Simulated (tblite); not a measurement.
**C4H12Si: geometry relaxation**

C4H12Si, computed with GFN2-xTB geometry optimisation, gas phase (tblite 0.8.0).

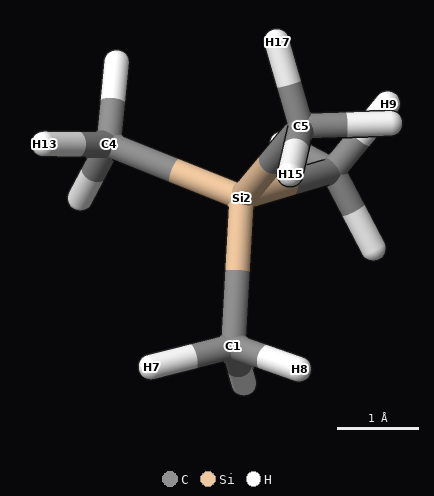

Fig. 1: The structure as given in the input (stick view, seen at a tilt; atoms are numbered from 1 in the order of the input).

### Input file
```
{"job": {"kind": "relax", "xc": "GFN2-xTB", "basis": "xTB"}, "charge": 0, "multiplicity": 1}
C     -0.156600    -1.291500    -1.369700
Si     0.025600    -0.071800     0.027800
C     -0.071500     1.647000    -0.658500
C     -1.403400    -0.217600     1.188000
C      1.690800    -0.214200     0.869200
H     -0.832500    -0.773200    -2.125400
H     -0.684100    -2.200100    -0.995700
H      0.836400    -1.483300    -1.778200
H      0.725700     2.262000    -0.208700
H     -1.074000     2.103800    -0.368300
H     -0.009800     1.539100    -1.757700
H     -2.315900    -0.201200     0.548500
H     -1.454800    -1.149200     1.803700
H     -1.475800     0.676200     1.844400
H      2.112900    -1.215200     0.720100
H      2.372300     0.484300     0.332200
H      1.700700     0.128900     1.908400
```

The first line tells a small driver script what to run in tblite; the rest is the geometry in Å.

Run as:
```bash
OMP_NUM_THREADS=1 python <driver script> task.json out
```

### Log
```
step      E/eV     max force
  0    -445.29494    2.070
  1    -445.52609    0.853
  2    -445.61647    0.597
  3    -445.66902    0.500
  4    -445.73630    0.390
  5    -445.75816    0.366
  6    -445.78171    0.496
  7    -445.80210    0.387
  8    -445.81327    0.227
  9    -445.81754    0.122
 10    -445.81982    0.119
 11    -445.82212    0.123
 12    -445.82436    0.143
 13    -445.82664    0.138
 14    -445.82985    0.167
 15    -445.83515    0.261
 16    -445.84230    0.282
 17    -445.84940    0.199
 18    -445.85482    0.145
 19    -445.85792    0.166
 20    -445.85988    0.138
 21    -445.86097    0.062
 22    -445.86132    0.038
 23    -445.86155    0.042
 24    -445.86189    0.061
 25    -445.86239    0.063
 26    -445.86292    0.066
 27    -445.86329    0.040
 28    -445.86355    0.040
 29    -445.86389    0.055
 30    -445.86457    0.106
 31    -445.86590    0.170
 32    -445.86807    0.204
 33    -445.87072    0.167
 34    -445.87372    0.133
 35    -445.87649    0.143
 36    -445.87905    0.180
 37    -445.88141    0.172
 38    -445.88117    0.144
 39    -445.88290    0.045
 40    -445.88311    0.043
 41    -445.88374    0.074
 42    -445.88423    0.098
 43    -445.88532    0.103
 44    -445.88602    0.066
 45    -445.88658    0.046
 46    -445.88708    0.057
 47    -445.88767    0.073
 48    -445.88850    0.119
 49    -445.88946    0.106
 50    -445.89219    0.119
 51    -445.89455    0.157
 52    -445.89825    0.157
 53    -445.90060    0.094
 54    -445.90237    0.091
 55    -445.90326    0.063
 56    -445.90371    0.049
 57    -445.90422    0.049
 58    -445.90466    0.040
 59    -445.90511    0.041
 60    -445.90553    0.043
 61    -445.90588    0.036
 62    -445.90611    0.066
 63    -445.90645    0.039
 64    -445.90675    0.027
 65    -445.90701    0.025
 66    -445.90728    0.037
 67    -445.90750    0.035
 68    -445.90782    0.036
 69    -445.90820    0.041
 70    -445.90870    0.044
 71    -445.90820    0.093
 72    -445.90913    0.035
 73    -445.90922    0.024
 74    -445.90931    0.019
 75    -445.90934    0.015
 76    -445.90942    0.016
 77    -445.90944    0.012
 78    -445.90947    0.011
 79    -445.90951    0.015
 80    -445.90958    0.022
 81    -445.90965    0.019
 82    -445.90970    0.017
 83    -445.90975    0.015
 84    -445.90980    0.021
 85    -445.90990    0.030
 86    -445.91006    0.036
 87    -445.91031    0.043
 88    -445.91063    0.048
 89    -445.91088    0.088
 90    -445.91068    0.077
 91    -445.91130    0.043
 92    -445.91145    0.038
 93    -445.91174    0.040
 94    -445.91182    0.025
 95    -445.91200    0.016
 96    -445.91210    0.019
 97    -445.91216    0.019
 98    -445.91219    0.015
 99    -445.91222    0.011
100    -445.91224    0.011
101    -445.91227    0.012
102    -445.91229    0.014
103    -445.91231    0.009
```

### Trajectory as extended XYZ (Å, eV, eV/Å), 6 of the 104 frames kept, from step=0 to step=103
```
17
Properties=species:S:1:pos:R:3:forces:R:3 step=0 energy=-445.29494
C    -0.1566   -1.2915   -1.3697   -1.1970  -0.0210  -0.6480
Si    0.0256   -0.0718    0.0278    0.4500  -0.2990   0.5990
C    -0.0715    1.6470   -0.6585   -1.0150   1.2020  -0.1320
C    -1.4034   -0.2176    1.1880   -1.8020  -0.2350   0.9920
C     1.6908   -0.2142    0.8692    1.2600   0.4340  -0.3220
H    -0.8325   -0.7732   -2.1254    0.9710  -1.0580   0.5910
H    -0.6841   -2.2001   -0.9957    0.7050   0.5330  -0.7020
H     0.8364   -1.4833   -1.7782   -0.5720  -0.3640  -0.2530
H     0.7257    2.2620   -0.2087   -0.5000  -0.0370  -0.7380
H    -1.0740    2.1038   -0.3683    1.3460  -0.3280  -0.6560
H    -0.0098    1.5391   -1.7577    0.1030   0.8270   0.6800
H    -2.3159   -0.2012    0.5485    0.4220  -0.0830   0.6290
H    -1.4548   -1.1492    1.8037    0.0950   0.9200  -0.4570
H    -1.4758    0.6762    1.8444    0.0340  -0.7970  -0.2490
H     2.1129   -1.2152    0.7201   -0.0610   0.3610   0.5690
H     2.3723    0.4843    0.3322   -0.2480  -0.5160   0.3610
H     1.7007    0.1289    1.9084    0.0110  -0.5390  -0.2630
17
Properties=species:S:1:pos:R:3:forces:R:3 step=21 energy=-445.86097
C    -0.1691   -1.3017   -1.3875    0.0190   0.0320   0.0310
Si    0.0003    0.0140   -0.0088    0.0390  -0.0050  -0.0030
C    -0.0914    1.7857   -0.7250    0.0070  -0.0480   0.0100
C    -1.4289   -0.2343    1.2331    0.0440  -0.0010  -0.0210
C     1.6844   -0.2328    0.8687   -0.0420  -0.0090  -0.0050
H    -0.8301   -0.9779   -2.1851   -0.0190   0.0160   0.0140
H    -0.5708   -2.2271   -0.9859    0.0080  -0.0180  -0.0160
H     0.7938   -1.5304   -1.8334    0.0060   0.0070  -0.0280
H     0.6738    2.4236   -0.2942   -0.0070   0.0220   0.0050
H    -1.0533    2.2433   -0.5184   -0.0160   0.0170  -0.0180
H     0.0486    1.7891   -1.8008    0.0140   0.0090  -0.0210
H    -2.3896   -0.2606    0.7291   -0.0220  -0.0080  -0.0180
H    -1.3130   -1.1697    1.7698   -0.0280  -0.0390   0.0390
H    -1.4690    0.5631    1.9673    0.0210   0.0280   0.0300
H     1.9910   -1.2741    0.8381    0.0050  -0.0040   0.0170
H     2.4707    0.3527    0.4003   -0.0240  -0.0220  -0.0120
H     1.6384    0.0611    1.9129   -0.0060   0.0210  -0.0040
17
Properties=species:S:1:pos:R:3:forces:R:3 step=41 energy=-445.88374
C    -0.1682   -1.2485   -1.4450   -0.0090  -0.0160   0.0000
Si   -0.0087   -0.0038   -0.0043    0.0690   0.0060  -0.0270
C    -0.0904    1.7503   -0.7591    0.0010   0.0200  -0.0020
C    -1.3977   -0.2420    1.2818   -0.0030  -0.0070   0.0060
C     1.6489   -0.2569    0.9141    0.0130   0.0040  -0.0030
H    -0.9824   -0.9713   -2.1091   -0.0010  -0.0220   0.0190
H    -0.3629   -2.2559   -1.0906    0.0060  -0.0070   0.0050
H     0.7395   -1.2817   -2.0429   -0.0280   0.0120   0.0420
H     0.5424    2.4494   -0.2213   -0.0140   0.0090   0.0090
H    -1.1017    2.1466   -0.7436    0.0120  -0.0120   0.0000
H     0.2384    1.7407   -1.7947    0.0120   0.0250   0.0270
H    -2.3862   -0.2076    0.8368   -0.0210   0.0080  -0.0450
H    -1.3003   -1.1975    1.7871   -0.0080  -0.0290   0.0090
H    -1.3544    0.5321    2.0420   -0.0110   0.0140   0.0100
H     1.8374   -1.3100    1.1046   -0.0020   0.0240  -0.0040
H     2.4926    0.1292    0.3486   -0.0320  -0.0180  -0.0030
H     1.6398    0.2507    1.8757    0.0170  -0.0100  -0.0420
17
Properties=species:S:1:pos:R:3:forces:R:3 step=62 energy=-445.90611
C    -0.1859   -1.2587   -1.4103    0.0110  -0.0010  -0.0130
Si    0.0084    0.0104    0.0025   -0.0450   0.0170  -0.0080
C    -0.0757    1.7801   -0.7130    0.0140   0.0270  -0.0190
C    -1.4181   -0.2393    1.2467   -0.0090  -0.0140  -0.0040
C     1.6816   -0.2710    0.8761    0.0130   0.0020   0.0000
H    -1.1388   -1.1342   -1.9173    0.0240  -0.0360   0.0040
H    -0.1391   -2.2770   -1.0336   -0.0280   0.0270  -0.0250
H     0.5975   -1.1517   -2.1556   -0.0150   0.0050   0.0160
H     0.3133    2.5137   -0.0112   -0.0390  -0.0300  -0.0170
H    -1.0986    2.0626   -0.9515    0.0630  -0.0150   0.0130
H     0.5075    1.8653   -1.6264   -0.0150  -0.0010   0.0320
H    -2.3856   -0.1479    0.7619    0.0020   0.0070  -0.0130
H    -1.3727   -1.2284    1.6924   -0.0080   0.0050   0.0360
H    -1.3897    0.4885    2.0520    0.0290  -0.0110  -0.0020
H     1.7510   -1.2780    1.2807    0.0040   0.0560  -0.0120
H     2.5117   -0.1361    0.1878   -0.0120  -0.0030   0.0340
H     1.8191    0.4258    1.6988    0.0120  -0.0340  -0.0210
17
Properties=species:S:1:pos:R:3:forces:R:3 step=82 energy=-445.90970
C    -0.1949   -1.2585   -1.4245    0.0050  -0.0030   0.0080
Si   -0.0017    0.0003   -0.0020   -0.0020   0.0090   0.0060
C    -0.0688    1.7758   -0.7008   -0.0040   0.0020  -0.0160
C    -1.4170   -0.2388    1.2569   -0.0010  -0.0010  -0.0010
C     1.6772   -0.2730    0.8642   -0.0020  -0.0080   0.0040
H    -1.1855   -1.2098   -1.8659   -0.0060   0.0060  -0.0080
H    -0.0436   -2.2752   -1.0744   -0.0050  -0.0020   0.0000
H     0.5254   -1.0759   -2.2166   -0.0020   0.0000   0.0070
H     0.1641    2.5135    0.0613   -0.0020  -0.0100   0.0060
H    -1.0535    2.0129   -1.0925    0.0000  -0.0090  -0.0050
H     0.6437    1.9064   -1.5097    0.0060   0.0100  -0.0010
H    -2.3870   -0.1065    0.7865   -0.0010   0.0000   0.0100
H    -1.3979   -1.2336    1.6917    0.0000  -0.0030  -0.0040
H    -1.3495    0.4746    2.0729    0.0040   0.0010  -0.0080
H     1.7103   -1.2335    1.3699    0.0000   0.0040   0.0010
H     2.4996   -0.2501    0.1556    0.0000   0.0100  -0.0070
H     1.8650    0.4955    1.6079    0.0080  -0.0070   0.0100
17
Properties=species:S:1:pos:R:3:forces:R:3 step=103 energy=-445.91231
C    -0.2019   -1.2698   -1.4188   -0.0040   0.0050   0.0050
Si   -0.0036   -0.0018   -0.0047   -0.0010   0.0040  -0.0030
C    -0.0791    1.7712   -0.7085   -0.0010   0.0060   0.0000
C    -1.4057   -0.2292    1.2708   -0.0030  -0.0010  -0.0020
C     1.6823   -0.2686    0.8495    0.0000   0.0000   0.0030
H    -1.1488   -1.1457   -1.9358    0.0020   0.0060   0.0040
H    -0.1668   -2.2885   -1.0438    0.0020   0.0040   0.0000
H     0.5889   -1.1657   -2.1559   -0.0050  -0.0010   0.0030
H     0.0698    2.5113    0.0724   -0.0020  -0.0040  -0.0040
H    -1.0408    1.9741   -1.1701    0.0040  -0.0020  -0.0070
H     0.6865    1.9336   -1.4613   -0.0050  -0.0040  -0.0010
H    -2.3818   -0.0884    0.8165   -0.0030  -0.0020  -0.0060
H    -1.3892   -1.2235    1.7070    0.0020   0.0000   0.0020
H    -1.3187    0.4863    2.0831    0.0020  -0.0060   0.0030
H     1.7647   -1.2714    1.2574    0.0070  -0.0050  -0.0010
H     2.5042   -0.1291    0.1537    0.0030  -0.0050   0.0040
H     1.8259    0.4293    1.6689    0.0010   0.0030   0.0000
```

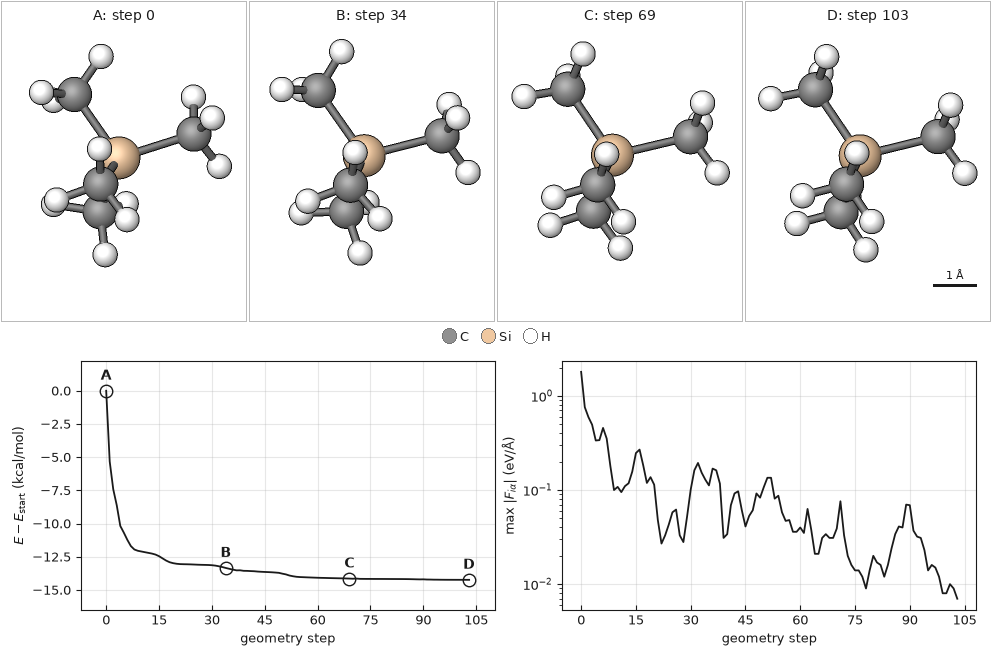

Fig. 2: Frames of the relaxation (ball-and-stick view, seen at a tilt) above the curves, on which the letters mark them (steps are counted from 0).

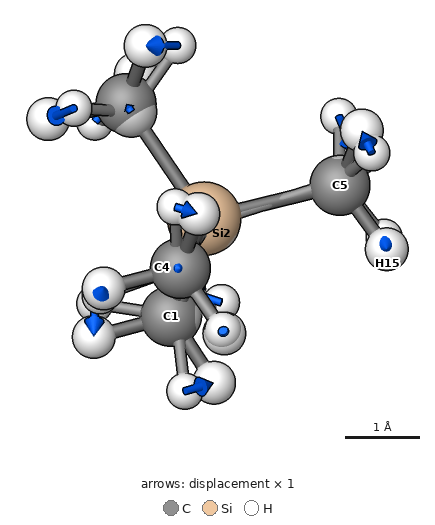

Fig. 3: Start (faint) and end (solid) with the displacements as blue arrows, at true length (ball-and-stick view, seen at a tilt). The two geometries are laid on each other by the best rigid fit. The largest move after the best rigid fit is that of H11, 0.86 Å. Largest moves by element: H 0.86 Å, C 0.13 Å, Si 0.08 Å. Among the contacts that change: Si2–C3 1.853 → 1.909 Å, C1–H6 1.139 → 1.086 Å, C1–Si2 1.864 → 1.910 Å, Si2–C5 1.871 → 1.909 Å. Among the angles that change: H9–C3–H11 114.8° → 107.4°, H7–C1–H8 114.4° → 107.5°, H15–C5–H17 114.3° → 107.5°. Over 103 geometry steps the energy falls by 14.2 kcal/mol. Largest force component: 1.8 eV/Å at the start, 0.007 eV/Å at the end. (Atoms are counted from 1 in the order of the input.)

### Summary

- outcome: converged
- total energy: −445.9123 eV
- hardware: 1 CPU thread, shared host
- wall time: 0.89 s
- peak memory: 0.19 GiB

Hardware: one thread of Arm Neoverse N1. The machine was shared with other jobs.
